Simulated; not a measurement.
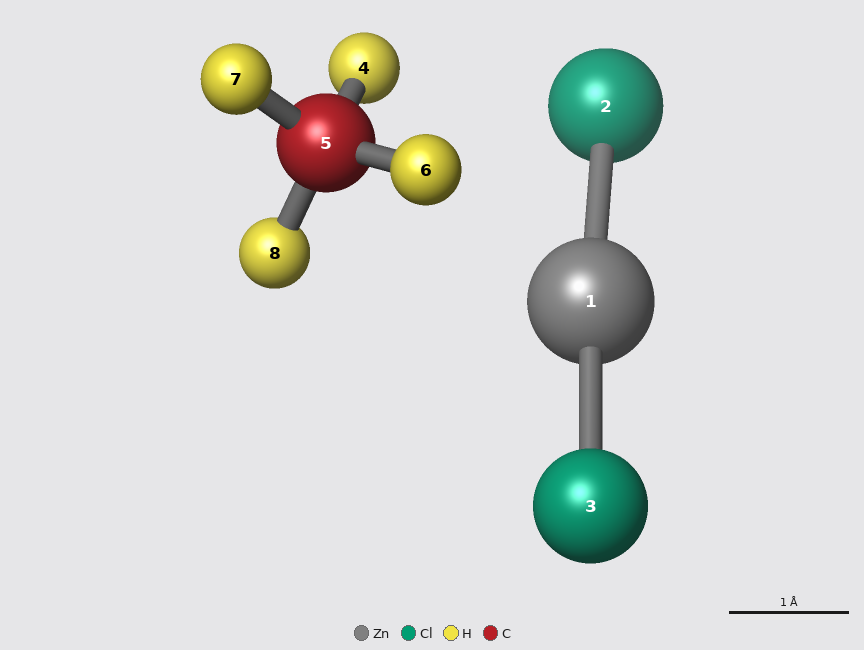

The geometry was computed by an optimisation with PBE0-D4/def2-TZVP.

Give these bond angles: Cl2–Zn1–Cl3, H4–C5–H7, H4–C5–H6, H6–C5–H8, H6–C5–H7.

| angle | degrees |
| --- | --- |
| Cl2–Zn1–Cl3 | 175.2 |
| H4–C5–H7 | 108.6 |
| H4–C5–H6 | 110.5 |
| H6–C5–H8 | 109.5 |
| H6–C5–H7 | 108.8 |

Run time: the PBE0-D4/def2-TZVP run behind this (8 atoms in its input) took 54 s (wall time) on 8 threads of Intel Xeon at 2.5 GHz. The host was shared, and the program was a development build.
